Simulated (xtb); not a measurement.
**Frequency calculation of CH₇FSi₂ (part 1 of 2)**

The run: frequency calculation of CH₇FSi₂, SMILES FC([SiH3])[SiH3]. Method and program: GFN2-xTB (xtb 6.7.1).

The geometry was optimised with GFN2-xTB.

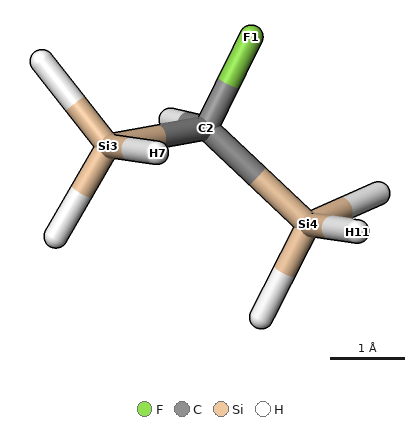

**Figure 1.** The structure as given in the input (stick view, seen at a tilt; atoms are numbered from 1 in the order of the input).

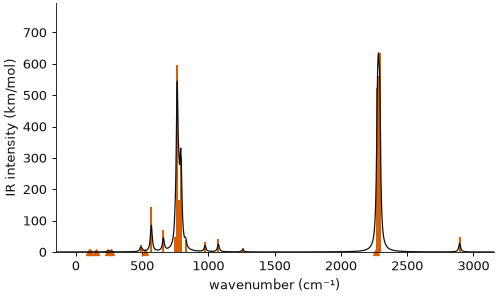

**Figure 2.** Harmonic infrared spectrum, unscaled: sticks (degenerate modes added up, dark ones marked on the axis) with a Lorentzian envelope of 16 cm⁻¹ full width, scaled to the tallest stick. 27 modes from 102 to 2896 cm⁻¹, none imaginary. The strongest line is at 2293 cm⁻¹ (635 km/mol).

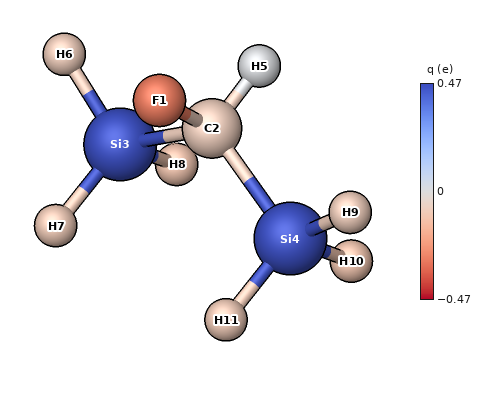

**Figure 3.** Mulliken charges, as the colour of each atom (ball-and-stick view, seen at a tilt; atoms are numbered from 1 in the order of the input). By element: F −0.30, C −0.07, Si +0.45 and H −0.10 to +0.01 e.

The input and output of the run follow.

### The input (mol.xyz)
```
11

F     -0.04117     1.83095    -0.47664
C     -0.45004     0.51985    -0.18089
Si    -0.01389     0.18121     1.65473
Si     0.31485    -0.63427    -1.50657
H     -1.53972     0.54021    -0.29951
H     -0.62698     1.22149     2.47958
H      1.43996     0.20802     1.80072
H     -0.55735    -1.13697     1.98364
H     -0.07520    -0.14824    -2.82948
H     -0.21952    -1.97427    -1.26166
H      1.76904    -0.60799    -1.36392
```

### File xtb.inp
```
$symmetry
   desy=0.05
$end
```

Run as:
```bash
xtb mol.xyz -I xtb.inp --gfn 2 --hess > mol.out
```

### The program's output
```
* xtb version 6.7.1
   ID    Z sym.   atoms
    1    9 F      1
    2    6 C      2
    3   14 Si     3, 4
    4    1 H      5-11

           -------------------------------------------------
          |                Calculation Setup                |
           -------------------------------------------------

          program call               : xtb mol.xyz -I xtb.inp --gfn 2 --hess
          coordinate file            : mol.xyz
          omp threads                :                     1

           -------------------------------------------------
          |                 G F N 2 - x T B                 |
           -------------------------------------------------

      * Hamiltonian:
        H0-scaling (s, p, d)           1.850000    2.230000    2.230000
        zeta-weighting                 0.500000
      * Dispersion:
        s8                             2.700000
        a1                             0.520000
        a2                             5.000000
        s9                             5.000000
      * Repulsion:
        kExp                           1.500000    1.000000
        rExp                           1.000000
      * Coulomb:
        alpha                          2.000000
        third order                    shell-resolved
        anisotropic                    true
        a3                             3.000000
        a5                             4.000000
        cn-shift                       1.200000
        cn-exp                         4.000000
        max-rad                        5.000000

          ...................................................
          :                      SETUP                      :
          :.................................................:
          :  # basis functions                  35          :
          :  # atomic orbitals                  33          :
          :  # shells                           17          :
          :  # electrons                        26          :
          :  max. iterations                   250          :
          :  Hamiltonian                  GFN2-xTB          :
          :  restarted?                      false          :
          :  GBSA solvation                  false          :
          :  PC potential                    false          :
          :  electronic temp.          300.0000000     K    :
          :  accuracy                    1.0000000          :
          :  -> integral cutoff          0.2500000E+02      :
          :  -> integral neglect         0.1000000E-07      :
          :  -> SCF convergence          0.1000000E-05 Eh   :
          :  -> wf. convergence          0.1000000E-03 e    :
          :  Broyden damping             0.4000000          :
          :  net charge                          0          :
          :  unpaired electrons                  0          :
          ...................................................

 iter      E             dE          RMSdq      gap      omega  full diag
   1    -13.8616173 -0.138616E+02  0.646E+00    5.49       0.0  T
   2    -13.9803886 -0.118771E+00  0.313E+00    4.65       1.0  T
   3    -13.9818258 -0.143718E-02  0.233E+00    5.03       1.0  T
   4    -13.9823302 -0.504443E-03  0.664E-01    4.95       1.0  T
   5    -13.9829239 -0.593656E-03  0.562E-01    5.07       1.0  T
   6    -13.9833015 -0.377669E-03  0.108E-01    4.99       1.0  T
   7    -13.9833066 -0.510978E-05  0.229E-02    4.99       1.3  T
   8    -13.9833075 -0.853029E-06  0.602E-03    4.99       5.0  T
   9    -13.9833075 -0.180553E-07  0.130E-03    4.99      23.2  T
  10    -13.9833075 -0.152419E-08  0.763E-04    4.99      39.5  T
  11    -13.9833075 -0.204328E-08  0.242E-04    4.99     124.7  T

   *** convergence criteria satisfied after 11 iterations ***

         #    Occupation            Energy/Eh            Energy/eV
      -------------------------------------------------------------
         1        2.0000           -0.7873261             -21.4242
       ...           ...                  ...                  ...
         7        2.0000           -0.4793767             -13.0445
         8        2.0000           -0.4410374             -12.0012
         9        2.0000           -0.4390649             -11.9476
        10        2.0000           -0.4369460             -11.8899
        11        2.0000           -0.4358130             -11.8591
        12        2.0000           -0.4110027             -11.1840
        13        2.0000           -0.3886898             -10.5768 (HOMO)
        14                         -0.2053238              -5.5871 (LUMO)
        15                         -0.1882923              -5.1237
        16                         -0.1870157              -5.0890
        17                         -0.1782336              -4.8500
        18                         -0.1759018              -4.7865
       ...                                ...                  ...
        33                          0.8017225              21.8160
      -------------------------------------------------------------
                  HL-Gap            0.1833660 Eh            4.9896 eV
             Fermi-level           -0.2970068 Eh           -8.0820 eV

 SCC (total)                   0 d,  0 h,  0 min,  0.009 sec
 SCC setup                      ...        0 min,  0.000 sec (  1.057%)
 Dispersion                     ...        0 min,  0.000 sec (  0.555%)
 classical contributions        ...        0 min,  0.000 sec (  0.192%)
 integral evaluation            ...        0 min,  0.001 sec ( 16.789%)
 iterations                     ...        0 min,  0.004 sec ( 49.518%)
 molecular gradient             ...        0 min,  0.003 sec ( 30.405%)
 printout                       ...        0 min,  0.000 sec (  1.318%)

         :::::::::::::::::::::::::::::::::::::::::::::::::::::
         ::                     SUMMARY                     ::
         :::::::::::::::::::::::::::::::::::::::::::::::::::::
         :: total energy             -13.884092280405 Eh    ::
         :: gradient norm              0.000025957898 Eh/a0 ::
         :: HOMO-LUMO gap              4.989642676686 eV    ::
         ::.................................................::
         :: SCC energy               -13.983300945924 Eh    ::
         :: -> isotropic ES            0.038593824482 Eh    ::
         :: -> anisotropic ES          0.002625558664 Eh    ::
         :: -> anisotropic XC          0.000377996576 Eh    ::
         :: -> dispersion             -0.006796171778 Eh    ::
         :: repulsion energy           0.099208665519 Eh    ::
         :: add. restraining           0.000000000000 Eh    ::
         :: total charge               0.000000000000 e     ::
         :::::::::::::::::::::::::::::::::::::::::::::::::::::

           -------------------------------------------------
          |                Numerical Hessian                |
           -------------------------------------------------
step length          :   0.00500
SCC accuracy         :   0.30000
Hessian scale factor :   1.00000
frozen atoms in %    :   0.00000    0
RMS gradient         :   0.00003
estimated CPU  time      0.01 min

writing file <hessian>.

 projected vibrational frequencies (cm⁻¹)
eigval :       -0.00    -0.00    -0.00    -0.00     0.00     0.00
eigval :      102.47   110.59   154.27   243.09   265.62   489.53
eigval :      500.39   523.09   569.79   660.69   750.32   764.06
eigval :      766.72   777.46   790.61   795.98   829.06   975.60
eigval :     1075.43  1259.18  2264.45  2275.25  2275.59  2283.16
eigval :     2283.36  2293.19  2896.14
           -------------------------------------------------
          |                Property Printout                |
           -------------------------------------------------

    * Orbital Energies and Occupations

         #    Occupation            Energy/Eh            Energy/eV
      -------------------------------------------------------------
         1        2.0000           -0.7873274             -21.4243
         2        2.0000           -0.7385966             -20.0982
         3        2.0000           -0.7165665             -19.4988
         4        2.0000           -0.5625615             -15.3081
         5        2.0000           -0.5155281             -14.0282
         6        2.0000           -0.4862143             -13.2306
         7        2.0000           -0.4793778             -13.0445
         8        2.0000           -0.4410385             -12.0013
         9        2.0000           -0.4390658             -11.9476
        10        2.0000           -0.4369470             -11.8899
        11        2.0000           -0.4358139             -11.8591
        12        2.0000           -0.4110035             -11.1840
        13        2.0000           -0.3886910             -10.5768 (HOMO)
        14                         -0.2053259              -5.5872 (LUMO)
        15                         -0.1882943              -5.1237
        16                         -0.1870179              -5.0890
        17                         -0.1782358              -4.8500
        18                         -0.1759039              -4.7866
        19                         -0.1684781              -4.5845
        20                         -0.1024134              -2.7868
        21                         -0.0895484              -2.4367
        22                         -0.0791535              -2.1539
        23                         -0.0777272              -2.1151
        24                          0.0933069               2.5390
       ...                                ...                  ...
        33                          0.8017206              21.8159
      -------------------------------------------------------------
                  HL-Gap            0.1833650 Eh            4.9896 eV
             Fermi-level           -0.2970085 Eh           -8.0820 eV
```

Cost: the xtb run behind this (11 atoms in its input) took 0.4 s of wall time on one thread of Intel Xeon at 2.7 GHz. The host was shared with other jobs.
